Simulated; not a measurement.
# Dielectric response of BeS (110) films, part 5 of 5

Wanted: ε of zincblende BeS (110) by finite fields on slabs, and the band edges against the vacuum where run.

Plane-wave DFT, PBEsol, built-in PAW (set soft_1); PAW set soft_1 (the session's first sound run).

So far, gap on the k-mesh (eV): step 2 (relaxation, 10 atoms, units 5) 2.56; step 18 (single point, 24 atoms, units 12, field 0.1 V/Å) 2.49; step 19 (single point, 24 atoms, units 12, field -0.1 V/Å) 2.49; step 21 (field on, atoms free, 24 atoms, units 12, field 0.05 V/Å) 2.63; step 22 (field on, atoms free, 24 atoms, units 12, field -0.05 V/Å) 2.63.

## 26. Varying the input

This step: plane-wave DFT, PBEsol, built-in PAW (set soft_1).

System of this step: BeS (110), 5 units. The cell holds 10 atoms: 5 Be and 5 S. Its edges and angles: a = 3.444 Å, b = 4.870 Å, c = 24.887 Å, α = 90.0°, β = 90.0°, γ = 90.0°. It derives from BeS (zincblende BeS). Vacuum lies along c.

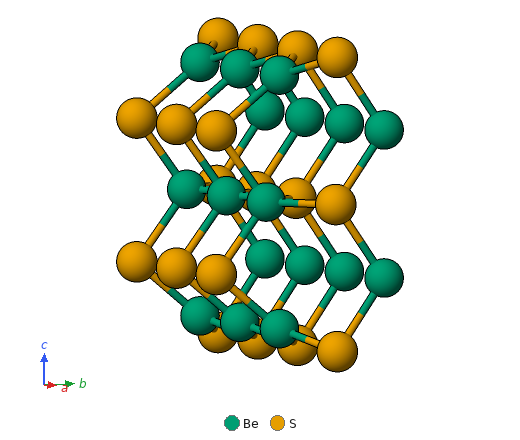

The cell of this step (beryllium teal, sulfur orange). 3×1×1 cells are drawn. Some periodic images of atoms are drawn too.

A run with a changed input: it repeats the earlier run at 0.1 V/Å, 5 units with basis.ecutwfc to 300 eV.

Input file input.yaml:

```yaml
crystal:
  lattice:
    - [3.44361002, 0.0, 0.0]
    - [0.0, 4.87, 0.0]
    - [0.0, 0.0, 24.8872200488]
  atoms:
    - { symbol: Be, position: [0.5, 0.5527433998, 0.3787817926] }
    - { symbol: S, position: [0.0, 0.7454396084, 0.3593753287] }
    - { symbol: Be, position: [0.0, -0.0169625205, 0.4292308551] }
    - { symbol: S, position: [0.5, 0.2323123172, 0.4313043791] }
    - { symbol: Be, position: [0.5, 0.4852950975, 0.5000000005] }
    - { symbol: S, position: [0.0, 0.7376390895, 0.4999999989] }
    - { symbol: Be, position: [0.0, -0.0169624653, 0.5707691441] }
    - { symbol: S, position: [0.5, 0.2323123654, 0.5686956191] }
    - { symbol: Be, position: [0.5, 0.5527434391, 0.6212182089] }
    - { symbol: S, position: [0.0, 0.7454396688, 0.640624673] }
kpoints:
  mp_grid: { grid: [8, 6, 1] }
hamiltonian:
  xc: pbesol
  pseudopotentials: { kind: paw, paw: { folder: soft_1 }, xc_functional: pbe }
scf:
  occupations: { method: fixed }
  convergence: { dr2_threshold: 1.0e-10 }
efield:
  axis: 3
  dipole_correction: true
  ramp_position: 0.952
  ramp_width: 0.0959
  amplitude: 0.1
output:
  write_potential: true
  write_density: true
  volumetric_format: npy
basis:
  ecutwfc: "300 eV"
```

On the command line:

```sh
dft run input.yaml --threads 4 --pin off --max-ram 8192MiB --backend cpu --events-out ev --progress --plain --runs-dir out
```

Numbers of over 12 decimals in the logs are rounded to 6 here.

Log:

```text
Warning: basis.ecutwfc = 300 eV is below the records' recommended 420 eV, and the density's cutoff is lower with it unless basis.ecutrho_ratio is high enough to keep the records' density cutoff: compare with a run at a higher cutoff
[...]
Crystal: 10 atoms, lattice volume = 417.368 Å³
Basis set: ecut = 300 eV, 4911 PW (Γ)
Bands: 30, of which v1, the nominal top of the filled ones, is band 20 counted from 1 (19 counted from 0)
Symmetry: 2 space group operations
k-points: 20 of 48 (time reversal used)
[...]
SCF iter   1: F=—  HF=-4886.734460 eV  |F-HF|=—  |Δ(HF+E_count)|=         —  Δρ=2.74e-2  dr2=3.89e0  ethr=3.10e-3  p=0.082 e·Å  D=3.54e-2 V/Å  ΔV_dip=-0.88 eV  dr2_dipole=7.58e-4  V_vac-E_F(+/−)=9.01/7.70 eV  ⟨swp⟩=6.6  Hψ=3268  notcnv=0  defer=155
[...]
SCF iter  12: F=-4885.488334 eV  HF=-4885.488334 eV  |F-HF|=7.28e-12  |Δ(HF+E_count)|=  6.06e-10  Δρ=8.04e-8  dr2=3.42e-11  ethr=1.00e-12  p=0.070 e·Å  D=3.04e-2 V/Å  ΔV_dip=-0.76 eV  dr2_dipole=5.58e-12  V_vac-E_F(+/−)=7.24/5.81 eV  ⟨swp⟩=23.5  Hψ=4882  notcnv=0
SCF 1 converged in 12 iterations: F = -4885.488334 eV  dr2 = 3.42e-11
[...]
SCF converged after 12 iterations
[...]
Free energy (F): -4885.488334 eV
[...]
Internal energy: -4885.488334 eV  (E = F + TS)
E sigma→0 (E₀):  -4885.488334 eV
Fermi energy:    -2.557112 eV
Dipole field:    D = 0.030380 V/Å  (p = 0.070073 e·Å, saw-weighted, corrected)
Work function:   not extracted (applied field tilts the vacuum); planar V_es + V_field profile in the machine report
[...]
--- Band table (eV; the first three rows and the last of 20) ---
  k-point 0: bands = [... 16 lower, -2.9180, -2.8748, -2.6946, -2.5571, 0.8757, 2.1057, 2.1947, 2.6894, ... 6 higher]
  k-point 1: bands = [... 16 lower, -3.0334, -2.9718, -2.7965, -2.7086, 1.0567, 2.2238, 2.3345, 2.6449, ... 6 higher]
  k-point 2: bands = [... 16 lower, -3.3632, -3.3121, -3.1603, -2.7220, 1.4980, 2.4076, 2.4645, 2.8568, ... 6 higher]
  k-point 19: bands = [... 16 lower, -3.9421, -3.8823, -3.1550, -2.8989, 1.5483, 1.9834, 3.3896, 3.4683, ... 6 higher]
```

It took 4.6 s on 4 threads of Arm Neoverse V2, shared host; peak memory 0.53 GiB; 18 s of CPU time.

```
                     quantity  this run  earlier run  difference
dipole along the normal (e·Å)   0.07007      0.07011     -3.3e-5
       gap on the k-mesh (eV)     2.560        2.553      0.0077
```

Nothing in the table moves by 0.01 in its unit (for the dipole 0.5 % and 5e-5 e·Å).

The change did no harm here.

## 27. Varying the input

Another changed input: it repeats the earlier run at 0.1 V/Å, 5 units with scf.mixing.algorithm to broyden, scf.mixing.beta to 0.2 and scf.mixing.ndim to 8.

Changes to input.yaml since step 26:

```diff
@@ -24,2 +24,3 @@
   convergence: { dr2_threshold: 1.0e-10 }
+  mixing: { algorithm: broyden, beta: 0.2, ndim: 8 }
 efield:
@@ -34,3 +35 @@
   volumetric_format: npy
-basis:
-  ecutwfc: "300 eV"
```

Log:

```text
[...]
Crystal: 10 atoms, lattice volume = 417.368 Å³
Basis set: ecut = 420 eV, 8097 PW (Γ)
Bands: 30, of which v1, the nominal top of the filled ones, is band 20 counted from 1 (19 counted from 0)
Symmetry: 2 space group operations
k-points: 20 of 48 (time reversal used)
[...]
SCF iter   1: F=—  HF=-4886.869977 eV  |F-HF|=—  |Δ(HF+E_count)|=         —  Δρ=2.74e-2  dr2=3.90e0  ethr=3.10e-3  p=0.082 e·Å  D=3.54e-2 V/Å  ΔV_dip=-0.88 eV  dr2_dipole=7.60e-4  V_vac-E_F(+/−)=9.00/7.70 eV  ⟨swp⟩=7.1  Hψ=3415  notcnv=0  defer=152
[...]
SCF iter  17: F=-4885.618512 eV  HF=-4885.618512 eV  |F-HF|=4.46e-11  |Δ(HF+E_count)|=  2.72e-10  Δρ=1.29e-7  dr2=5.56e-11  ethr=1.00e-12  p=0.070 e·Å  D=3.04e-2 V/Å  ΔV_dip=-0.76 eV  dr2_dipole=3.65e-13  V_vac-E_F(+/−)=7.23/5.80 eV  ⟨swp⟩=21.1  Hψ=5142  notcnv=0
SCF 1 converged in 17 iterations: F = -4885.618512 eV  dr2 = 5.56e-11
[...]
SCF converged after 17 iterations
[...]
Free energy (F): -4885.618512 eV
[...]
Internal energy: -4885.618512 eV  (E = F + TS)
E sigma→0 (E₀):  -4885.618512 eV
Fermi energy:    -2.553185 eV
Dipole field:    D = 0.030397 V/Å  (p = 0.070111 e·Å, saw-weighted, corrected)
Work function:   not extracted (applied field tilts the vacuum); planar V_es + V_field profile in the machine report
[...]
--- Band table (eV; the first three rows and the last of 20) ---
  k-point 0: bands = [... 16 lower, -2.9149, -2.8722, -2.6917, -2.5532, 0.8712, 2.0976, 2.1874, 2.6839, ... 6 higher]
  k-point 1: bands = [... 16 lower, -3.0302, -2.9691, -2.7926, -2.7058, 1.0506, 2.2159, 2.3271, 2.6382, ... 6 higher]
  k-point 2: bands = [... 16 lower, -3.3593, -3.3088, -3.1578, -2.7194, 1.4902, 2.3999, 2.4561, 2.8477, ... 6 higher]
  k-point 19: bands = [... 16 lower, -3.9400, -3.8802, -3.1523, -2.8968, 1.5437, 1.9801, 3.3805, 3.4594, ... 6 higher]
```

It took 9.1 s on 4 threads; peak memory 0.76 GiB; 35 s of CPU time.

Numbers from this step:

```
gap on the k-mesh       : 2.553 eV
dipole along the normal : 0.07011 e·Å
```

```
                     quantity  this run  earlier run  difference
dipole along the normal (e·Å)   0.07011      0.07011      5.5e-6
       gap on the k-mesh (eV)     2.553        2.553     -1.8e-6
```

Nothing in the table moves by 0.01 in its unit (for the dipole 0.5 % and 5e-5 e·Å). The run took 17 SCF cycles against 12.

## 28. Summary of results

```json
{"electronic ε from the thickness series": "5.35", "static ε from the thickness series": "7.21", "local electronic ε, middle of 12 units": "5.35"}
```

**Reading.** The films give an electronic ε of 5.35 and a static ε of 7.21. The slope of the series and the field inside the thickest film give 5.35 and 5.35, in agreement. Ions raise ε from 5.35 to 7.21. The static value rests on two thicknesses alone. The in-plane lattice constants are held at typed bulk values. Semilocal functionals tend to overestimate the electronic ε a little.

[Logs are printed without paths, hosts, clocks, repeated set-up lines and the standing remarks that a program may print on its own settings, such as how far it seeks lower states.]

[Hosts, paths, dates, database ids (printed as entryN), source tags and the programs' standing remarks are cut or masked in the printed files.]

[Maps of the electrostatic potential energy from the program leave out the sawtooth potential of an applied field or a dipole correction, so their vacuum need not be flat; planar profiles and work functions include it.]
